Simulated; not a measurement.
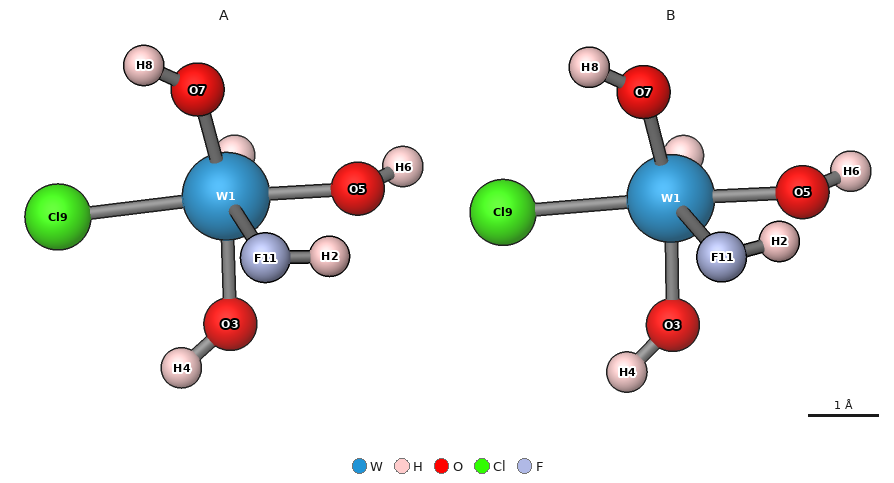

Two geometries of WH₅O₃ClF (multiplicity 2), drawn at one scale. One is the start of a relaxation, the other its converged end. Style: ball-and-stick. Shown at a tilt.

Level of theory: UHF/def2-SVP. (collinear spin; force threshold 0.03 eV/Å; at most 50 steps)

Question: Which one is relaxed?

Answer: Structure B is the relaxed one. The run was meant to prepare an end point of a later path (reaction) calculation, from a guessed geometry; whether the relaxed structure still is that end point isn't judged here. After 7 accepted moves (10 points after the start) the energy has fallen by 4.05 kJ/mol. The largest force component goes from 0.93 to 0.027 eV/Å. The line search rejected the trial steps at points 1, 6, 7 of the run, counted from 0. An H atom moves most after the best rigid fit: 0.31 Å. By element the largest moves are H 0.31 Å, F 0.14 Å, O 0.11 Å, Cl 0.10 Å, W 0.05 Å. Some distances before and after: F–W 2.649 → 2.683 Å, O–W 1.921 → 1.934 Å, O–W 1.858 → 1.849 Å, F–H 0.926 → 0.917 Å. Among the angles between lasting bonds that change: W–F–H 97.5° → 81.3°, Cl–W–F 103.8° → 110.1°, O–W–F 70.2° → 64.5°.

Limits of the set-up: Hartree-Fock leaves out electron correlation.

Time and hardware: a run of the calculation behind this (11 atoms in its input) took 43 s of wall time on 4 threads of Arm Neoverse V2, with a peak memory of 0.44 GiB. Launch command: `dft run input.yaml --threads 4 --pin off --max-ram 5120MiB --backend cpu --events-out ev --progress --plain --runs-dir out`. The host was shared, and the program was a development build.
